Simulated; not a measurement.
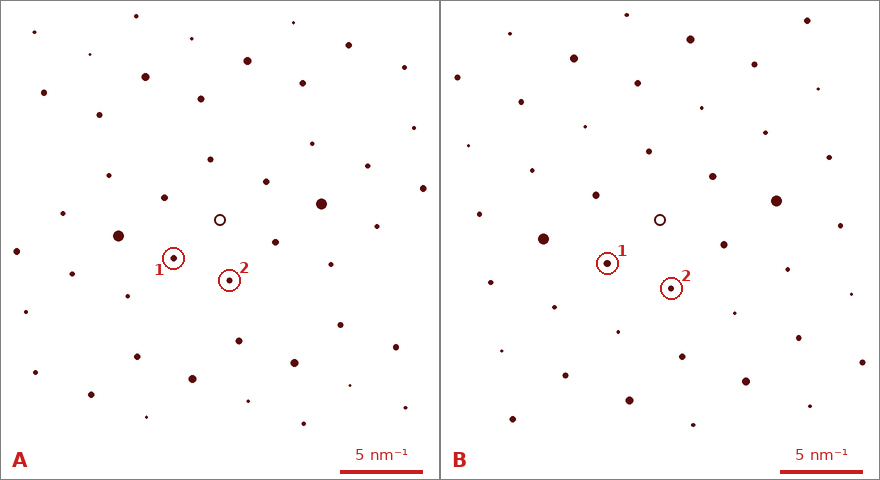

Kinematic electron diffraction patterns (300 kV, B = 0.5 Å², same scale) along [010] of the run's own cell, for the start and the end of one relaxation of Zn3B2 with the program, DFT PBE, scalar-relativistic, plane waves, PAW. k mesh 12×12×12. The start is a generated model structure, and the relaxation ends in the nearest stationary point of its symmetry, not necessarily the ground state. Spot 1 is 0 0 -1 and spot 2 is -1 0 -1 in both.

Start structure:

```
CELL_PARAMETERS angstrom
1.58451 0.91482 7.36738
-1.58451 0.91482 7.36738
0.00000 -1.82963 7.36738
ATOMIC_POSITIONS crystal
Zn 0.00000 0.00000 0.00000
Zn 0.21462 0.21462 0.21462
Zn 0.78538 0.78538 0.78538
B 0.39390 0.39390 0.39390
B 0.60610 0.60610 0.60610
```

Q: Which pattern belongs to the start structure, and which to the relaxed one?

A: A is the start: its cell gives d(1) = 2.724 Å, d(2) = 2.664 Å and an angle of 59.3°. B is the relaxed structure, with d(1) = 2.380 Å (-12.6 %), d(2) = 2.352 Å (-11.7 %) and 59.6°.

Q: What did the relaxation do to the structure and the energy?

A: The volume changed by -8.4 % to 11.74 Å³ an atom; with the mean shift removed, the atoms moved by up to 0.15 Å relative to the cell; the space group stayed R-3m (No. 166); the free energy fell by 87 meV an atom. Relaxed cell: a = 9.045 Å, b = 9.045 Å, c = 9.045 Å, α = 17.55°, β = 17.55°, γ = 17.55°.

The PBE cell relaxation behind this (5 atoms in its input) took 5 min on one thread of Arm Neoverse V1, with a peak memory of 0.53 GiB. Launch command: `dft run input.yaml --threads 1 --pin off --max-ram 2560MiB --backend cpu --events-out ev --progress --plain --runs-dir out`. The host was shared, so the time is rough. The program was a development build.
